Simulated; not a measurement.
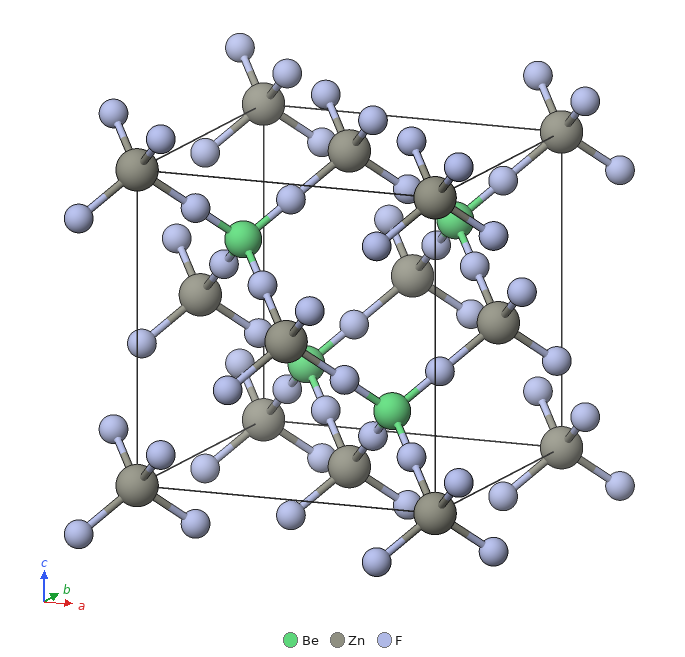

Structure drawing (ball-and-stick), viewed slightly off an axis. Lines trace the edges of the conventional unit cell. Neighbours across the faces are drawn wherever a bond reaches them.

BeZnF4, space group F-43m (No. 216), a = 8.028 Å, b = 8.028 Å, c = 8.028 Å, α = 90.00°, β = 90.00°, γ = 90.00°. Source of the structure: a structure type filled with these elements by a generator (whether the compound takes this form wasn't checked). Earlier steps of the study may have refined or changed the cell and positions. It was the input of a calculation with the program.

This one geometry was computed with an electronic-structure code (DFT, plane waves, PAW) at four levels of theory: HSE06, PBE, PBEsol and r2SCAN.

**Which level gives the highest pressure at this volume, and what does that say about its equilibrium volume?**

Highest: PBE (0.0 GPa), which points to the largest equilibrium volume. Lowest, with the smallest volume: HSE06 (-1.4 GPa), PBEsol (-1.6 GPa) and r2SCAN (-1.9 GPa). Levels within 0.5 GPa of each other can't be told apart.

**How does the band gap change with the level of theory?**

PBE: a gap of 5.88 eV, indirect; PBEsol: a gap of 5.93 eV, indirect; r2SCAN: a gap of 6.70 eV, indirect; HSE06: a gap of 8.21 eV, indirect.

**Collect the results in a table.**

| level | cutoff (eV) | k-mesh of the run's cell | gap (eV) | pressure (GPa) |
| --- | --- | --- | --- | --- |
| HSE06 | 420 | 4×4×4 | 8.21 | -1.4 |
| PBE | 420 | 6×6×6 | 5.88 | 0.0 |
| PBEsol | 420 | 6×6×6 | 5.93 | -1.6 |
| r2SCAN | 500 | 6×6×6 | 6.70 | -1.9 |

Gaps are taken on the k-mesh, the band path or extra points of each run.

Wall times with 6 atoms in the input: PBEsol single point, 48 s; PBE single point, 48 s; r2SCAN single point, 58 s; HSE06 single point, 4.3 min. They ran on one thread of Intel Xeon 6975P-C (Granite Rapids). Launch command: `dft run input.yaml --threads 1 --pin off --max-ram 2560MiB --backend cpu --events-out ev --progress --plain --runs-dir out`. The times give a sense of scale, and aren't a controlled comparison. The hosts were shared, so the times are rough. The program was a development build.
